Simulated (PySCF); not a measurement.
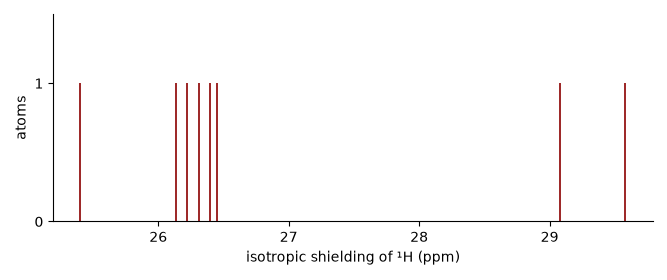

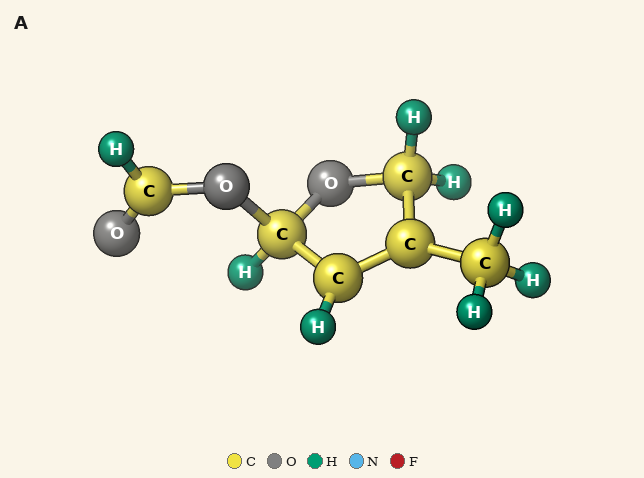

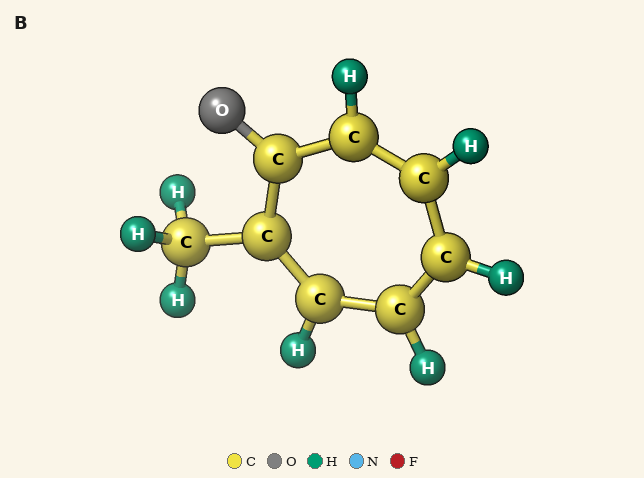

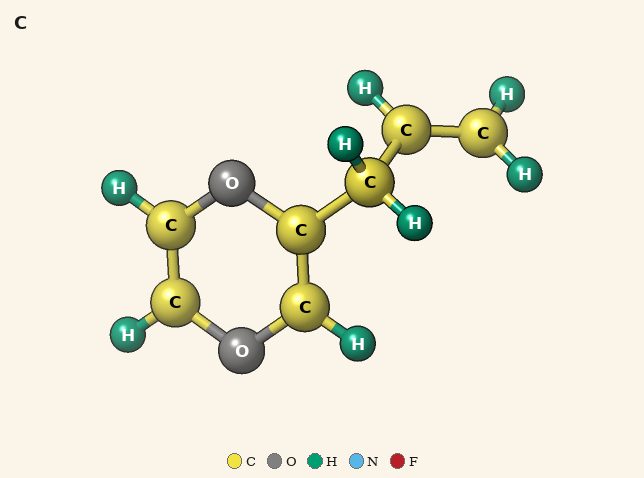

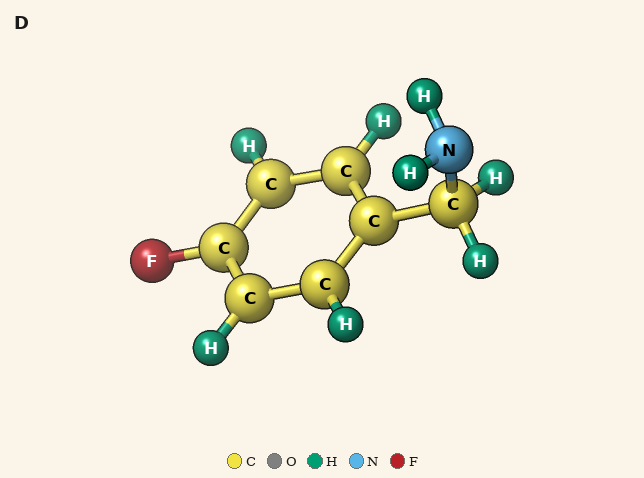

The sticks are computed shieldings of one of the molecules, for one fixed geometry (GFN2-xTB) with near-equal lines merged to their mean. Low shielding means a high chemical shift. Method: GIAO PBE0/pcSseg-1 NMR shielding, non-relativistic, gas phase (PySCF 2.14.0).

Question: Which molecule gives this pattern?

Answer: C, `C=CCC1=COC=CO1`. Its 8 H atoms give lines at 25.40, 26.13, 26.22, 26.31, 26.40, 26.45, 29.08, 29.58 ppm.

Cost: 4 timed runs behind this (PBE0/pcSseg-1 NMR shielding; inputs of 17 atoms) took 27 to 30 s of wall time each, on one thread (processor not recorded).
